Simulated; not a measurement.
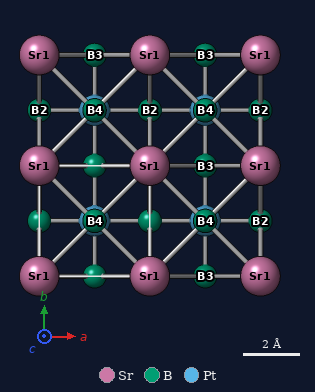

This is the input geometry for a relaxation of a crystal of SrB₃Pt (a generated structure, set up in Pm-3m) (coarse preliminary run). The picture is a ball-and-stick view of the cell of the calculation, repeated 2 × 2 × 1 with one cell outlined, seen along the c axis.

Computed with DFT PBE, scalar-relativistic, plane waves, PAW.

The input:
```yaml
crystal:
  lattice:
    - [3.95103993, 0.0, 0.0]
    - [0.0, 3.95103993, 0.0]
    - [0.0, 0.0, 3.95103993]
  atoms:
    - { symbol: Sr, position: [0.0, 0.0, 0.0] }
    - { symbol: B, position: [0.0, 0.5, 0.5] }
    - { symbol: B, position: [0.5, 0.0, 0.5] }
    - { symbol: B, position: [0.5, 0.5, 0.0] }
    - { symbol: Pt, position: [0.5, 0.5, 0.5] }
basis:
  ecutwfc: 420
kpoints:
  mp_grid: { grid: [4, 4, 4] }
hamiltonian:
  xc: pbe
scf:
  occupations: { method: gaussian, width: 0.1 }
  lower_state_search: "off"
output:
  forces: true
  stress: true
  eigenvalues: true
relax:
  adjacent_minimum: "off"
  f_tol: 0.04
  max_steps: 70
  cell: { stress_tol: 0.4 }
```

Run as
```bash
dft run input.yaml --threads 1 --pin off --max-ram 2048MiB --backend cpu --events-out ev --progress --plain --runs-dir out
```

> Where does the relaxation end?

After 3 accepted moves (4 points after the start) the energy has fallen by 1.390 eV per cell of the calculation. All forces vanish by symmetry, so only the cell relaxes. Pressure: 38.05 GPa at the start and 0.24 GPa at the end. The SCF was repeated once at an unchanged geometry on a basis and grid sized afresh for the cell, which shifted the energy by 22.5 meV per cell of the calculation at most. The atoms keep their places relative to the cell (all moves are under 0.005 Å). The drawn cell changes as follows: a = b = c 3.951 → 4.224 Å (+6.9 %); the volume changes by +22.2 %. Near-neighbour distances that change, for instance: Sr1–B2 2.794 → 2.987 Å, B2–Pt5 1.976 → 2.112 Å. The space group stays Pm-3m (No. 221).

History of the run:

```json
{"step": "0", "E − E(0), meV/atom": "0.00", "pressure, GPa": "38.05", "volume, Å³/atom": "12.336", "note": ""}
{"step": "1", "E − E(0), meV/atom": "-252.45", "pressure, GPa": "8.47", "volume, Å³/atom": "14.207", "note": ""}
{"step": "2", "E − E(0), meV/atom": "-272.33", "pressure, GPa": "1.90", "volume, Å³/atom": "14.851", "note": ""}
{"step": "3", "E − E(0), meV/atom": "-273.44", "pressure, GPa": "-0.07", "volume, Å³/atom": "15.075", "note": ""}
{"step": "4", "E − E(0), meV/atom": "-277.94", "pressure, GPa": "0.24", "volume, Å³/atom": "15.075", "note": "same geometry, new basis"}
```

Final geometry:

```xyz
5
Lattice="4.2242 0.0000 0.0000 0.0000 4.2242 0.0000 0.0000 0.0000 4.2242" Properties=species:S:1:pos:R:3 pbc="T T T"
Sr    0.0000    0.0000    0.0000
B     0.0000    2.1121    2.1121
B     2.1121    0.0000    2.1121
B     2.1121    2.1121    0.0000
Pt    2.1121    2.1121    2.1121
```

The end point in the same view:

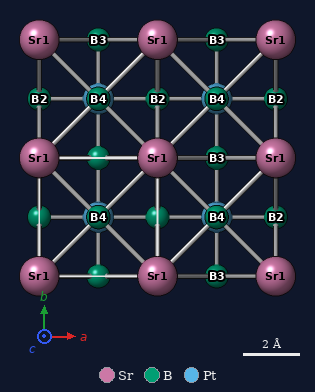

Limits of the set-up: the k-point mesh may be coarse for a cell with partly filled bands.

Time and hardware: the PBE cell relaxation behind this (5 atoms in its input) took 5.4 s of wall time on one thread of Intel Xeon Platinum 8375C (Ice Lake), with a peak memory of 0.37 GiB. The host was shared, so the time is rough. The program was a development build.
